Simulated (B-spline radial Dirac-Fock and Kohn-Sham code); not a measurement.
Ac³⁷⁺ in the configuration [Kr] 4d10 4f6. Level of theory: the spherical Dirac–Fock density (average of configuration), S by Waller and Hartree; calculated with a radial B-spline solver.

A figure with this caption is to be made: «The X-ray form factor f and the incoherent scattering function S against sin θ/λ.» What will it show?

f starts at 52, the number of electrons, falls to half near sin θ/λ = 1.31 Å⁻¹, and is 44.9 at sin θ/λ = 0.54 Å⁻¹ and 34.9 at sin θ/λ = 0.93 Å⁻¹. S rises from 0 to 5.04 at sin θ/λ = 0.54 Å⁻¹ and tends to 52. The initial fall is set by Σ⟨r²⟩ = 3.67 bohr².

Here it is:

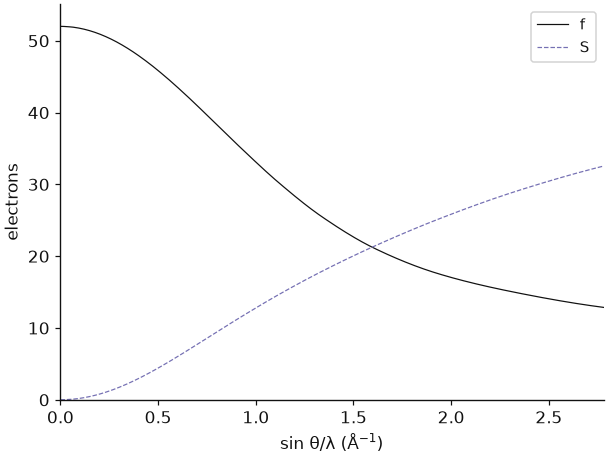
